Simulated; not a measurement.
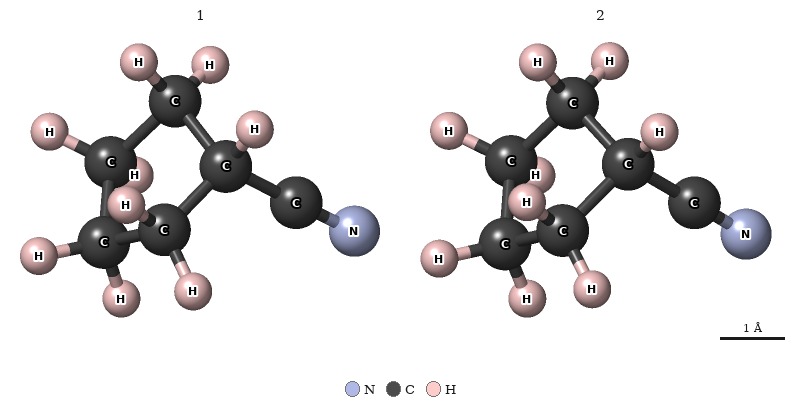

Two geometries of C₆H₉N (coarse preliminary run), drawn at one scale. One is the start of a relaxation, the other its converged end. Style: ball-and-stick. Shown at a tilt.

Theory: RKS PBE-D4/def2-SVP. Set-up: force threshold 0.03 eV/Å; at most 200 steps.

> Which one is relaxed?

Structure 2 is the relaxed one. The start comes from a force field. The energy falls by 11.7 kcal/mol in 5 geometry steps. The largest force component goes from 5.2 to 0.01 eV/Å. The N atom moves most after the best rigid fit: 0.15 Å. Largest moves by element: N 0.15 Å, H 0.10 Å, C 0.07 Å. Near-neighbour distances that change, for instance: C–H 1.017 → 1.107 Å, C–C 1.466 → 1.550 Å, C–N 1.214 → 1.172 Å, C–C 1.584 → 1.545 Å. Bond angles that change, for instance: C–C–H 106.2° → 112.1°, C–C–C 106.1° → 101.9°, C–C–C 100.3° → 104.4°.

The run behind this (16 atoms in its input) took 28 s (wall time) on 2 threads of AMD EPYC 7R13. The command was `dft run in.yaml --threads 2 --pin off --events-out ev --progress --plain --max-ram 32768MiB --backend cpu`. The host was shared with other jobs. The program was a development build.
